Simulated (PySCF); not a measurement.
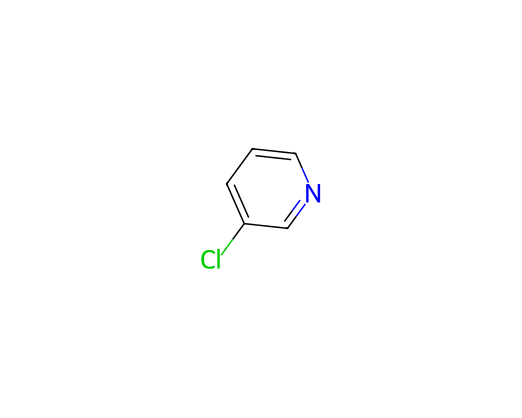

A structural formula.

Transcribe the drawing into SMILES.

Answer. Clc1cccnc1

What is the molecular formula?

Answer. C5H4ClN.

An optimisation with PBE0-D3(BJ)/def2-TZVP gave a structure of which point group?

Answer. Cs.

The parts below concern this one geometry. Atoms keep their numbers from picture to picture. The computed structure is the end point of a PBE0-D3(BJ)/def2-TZVP optimisation. No frequency run is at hand to confirm it as a minimum.

### Shape

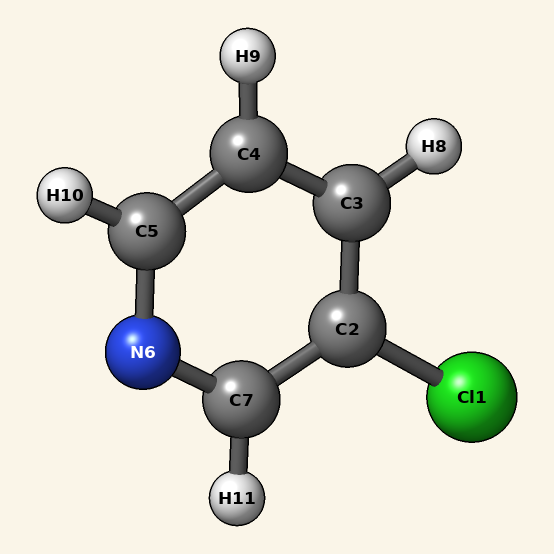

The atoms are numbered. No frequency run is at hand to confirm it as a minimum.

Give the bond lengths.

| bond | length (Å) | order |
| --- | --- | --- |
| Cl1–C2 | 1.723 | single |
| C2–C3 | 1.384 | aromatic |
| C2–C7 | 1.389 | aromatic |
| C3–C4 | 1.384 | aromatic |
| C3–H8 | 1.083 | single |
| C4–C5 | 1.387 | aromatic |
| C4–H9 | 1.083 | single |
| C5–N6 | 1.328 | aromatic |
| C5–H10 | 1.086 | single |
| N6–C7 | 1.325 | aromatic |
| C7–H11 | 1.086 | single |

### Ring current

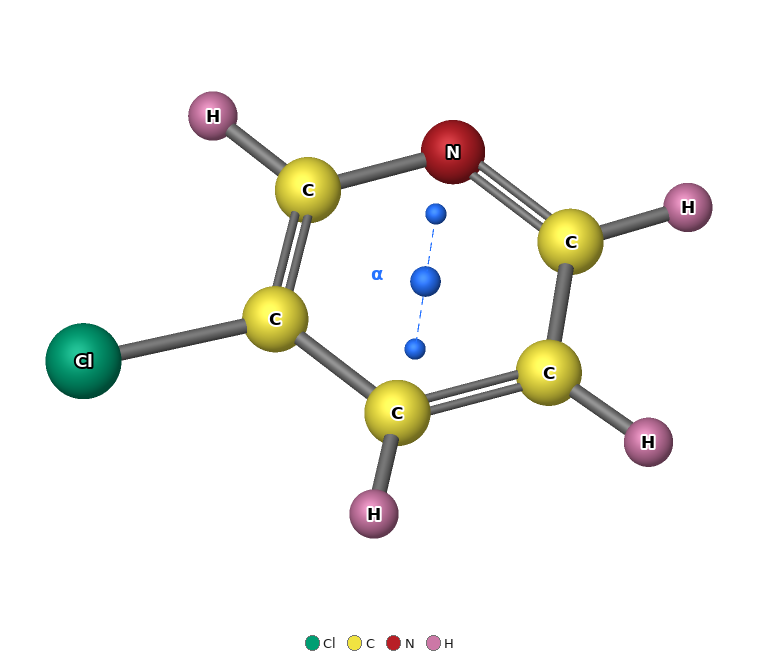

The small points mark where nucleus-independent chemical shifts (NICS) were computed: at the centre of each lettered ring and 1 Å above and below it. No frequency run is at hand to confirm it as a minimum. Properties computed with GIAO ωB97X-D/pcSseg-2 NMR shielding, non-relativistic, IEF-PCM chloroform (PySCF 2.14.0).

Give NICS(0), NICS(1) and the out-of-plane component NICS(1)zz for each ring (means of the two sides).

```tsv
ring	members	NICS(0)	NICS(1)	NICS(1)zz
α	C5N	−7.4	−9.9	−28.0
```

Values in ppm.

What do the values say about the ring currents?

Answer. Ring α: diatropic, as in an aromatic ring. NICS is one index among several.

### NMR shielding

The questions are on isotropic NMR shieldings of the C atoms. No frequency run is at hand to confirm it as a minimum. Level of theory: GIAO WP04/pcSseg-2 NMR shielding, non-relativistic, IEF-PCM chloroform (PySCF 2.14.0).

Which C atom is the most shielded (lowest chemical shift)?

Answer. C4 (40.9 ppm).

Which C atom is the least shielded (highest chemical shift)?

Answer. C7 (13.8 ppm).

How wide is the range of C shifts?

Answer. 27.1 ppm.

Give the isotropic NMR shieldings of the C atoms atom by atom.

| atom | σ (ppm) |
| --- | --- |
| C2 | 24.7 |
| C3 | 27.2 |
| C4 | 40.9 |
| C5 | 15.7 |
| C7 | 13.8 |

### Charges

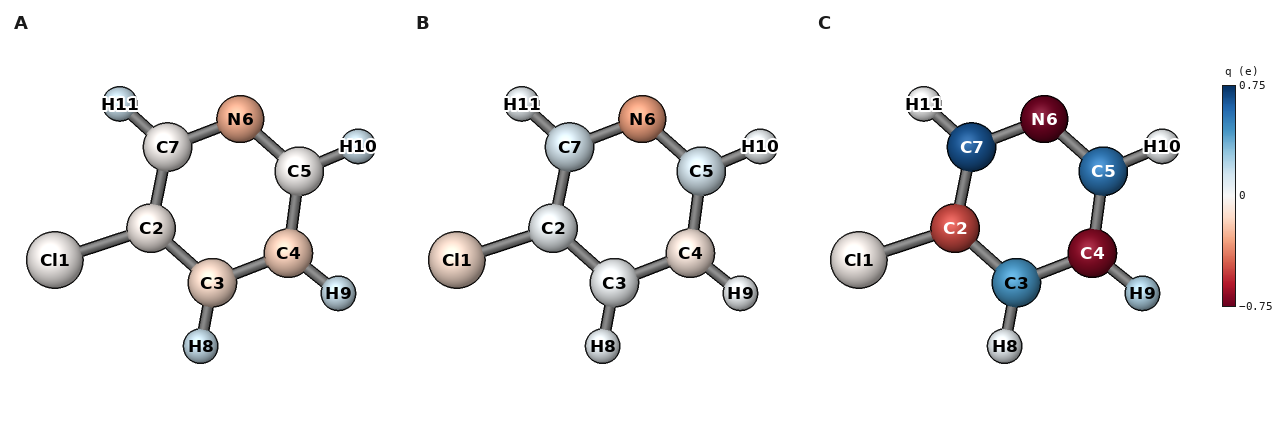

Atomic charges of one calculation by 3 schemes, on one colour scale. No frequency run is at hand to confirm it as a minimum. Level of theory: PBE0/pcSseg-2 (PySCF 2.14.0).

The schemes are ESP-fitted, IAO, Mulliken. Which panel shows which?

Answer. A IAO, B Mulliken, C ESP-fitted.

List the charges (e), one line for each set of equivalent atoms.

```json
{"atom": "Cl1", "IAO": "−0.02", "Mulliken": "−0.12", "ESP-fitted": "−0.04"}
{"atom": "C2", "IAO": "−0.04", "Mulliken": "0.04", "ESP-fitted": "−0.50"}
{"atom": "C3", "IAO": "−0.13", "Mulliken": "0.03", "ESP-fitted": "0.44"}
{"atom": "C4", "IAO": "−0.18", "Mulliken": "−0.08", "ESP-fitted": "−0.68"}
{"atom": "C5", "IAO": "−0.01", "Mulliken": "0.13", "ESP-fitted": "0.55"}
{"atom": "N6", "IAO": "−0.27", "Mulliken": "−0.30", "ESP-fitted": "−0.73"}
{"atom": "C7", "IAO": "−0.02", "Mulliken": "0.13", "ESP-fitted": "0.65"}
{"atom": "H8", "IAO": "0.17", "Mulliken": "0.05", "ESP-fitted": "0.05"}
{"atom": "H9", "IAO": "0.17", "Mulliken": "0.03", "ESP-fitted": "0.23"}
{"atom": "H10", "IAO": "0.16", "Mulliken": "0.04", "ESP-fitted": "0.03"}
{"atom": "H11", "IAO": "0.17", "Mulliken": "0.05", "ESP-fitted": "0.00"}
```

### Quadrupole coupling

No frequency run is at hand to confirm it as a minimum. Electric field gradients from the ground-state density, PBE0/pcSseg-2 (PySCF 2.14.0), non-relativistic apart from any core potentials.

Give the largest field-gradient component, the quadrupole coupling constant and the asymmetry for 35Cl at Cl1 (Q = −81.7 mb), 14N at N6 (Q = 20.44 mb), 2H at H8 (Q = 2.86 mb), 2H at H9 (Q = 2.86 mb).

```tsv
atom	V_zz (a.u.)	e²qQ/h (MHz)	η
Cl1	3.794	−72.8	0.09
N6	−1.117	−5.37	0.43
H8	0.292	0.197	0.05
H9	0.295	0.198	0.06
```

Mulliken values depend strongly on the basis set and can even reverse the polarity of a bond.

Wall-clock times with 11 atoms in the input: WP04/pcSseg-2 NMR shielding, 39 s; PBE0/pcSseg-2 NMR shielding, 46 s; wB97X-D/pcSseg-2 NMR shielding, 53 s; PBE0-D3(BJ)/def2-TZVP geometry optimisation, 3.2 min. They ran on one thread of Arm Neoverse V2. Each time covers all that its run computed. The hosts were shared with other jobs.
